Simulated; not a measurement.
# Bridging oxygens in Na₂Ca₃Mg₇TiAl₈FeSi₃₂O₉₀ glass

A Na₂Ca₃Mg₇TiAl₈FeSi₃₂O₉₀ glass at 2.71 g/cm³. 144 atoms were held at 3000 K as a melt, then quenched to 300 K at 50 K/ps, with Guillot and Sator's pair potential (2007) with the boron terms of Wang and co-workers (2018), and the energy was minimised.

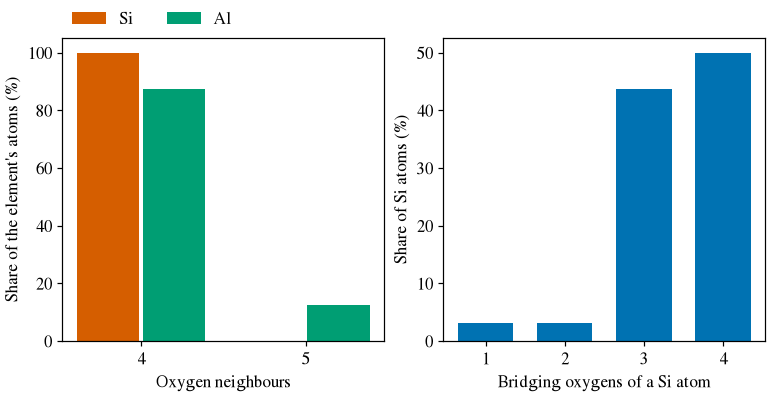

All 32 Si atoms have four oxygen neighbours. Of the 8 Al atoms 7 have four oxygen neighbours and 1 has five. Bonds to Fe, Mg, Ca, Na and Ti aren't counted here. An oxygen bridges where it is bound to two or more Si or Al atoms: 68 of the 90 oxygens do, 22 hang on one such atom. On average a Si atom has 3.41 bridging oxygens. Neighbouring units (each a Si or Al atom with its oxygens) share one corner each, never an edge. Real glass of this kind has fewer aluminium atoms without exactly four oxygens; some of these come from the fast quench.

Unless a measurement is named, the values are calculated.

Run time: 2.6 min on 4 threads of Arm Neoverse V1, shared host (SCF, revPBE, spin-polarised, Na2Ca3Mg7TiAl8FeSi32O90, 144 atoms, k-mesh 1×1×1, cutoff 420 eV).
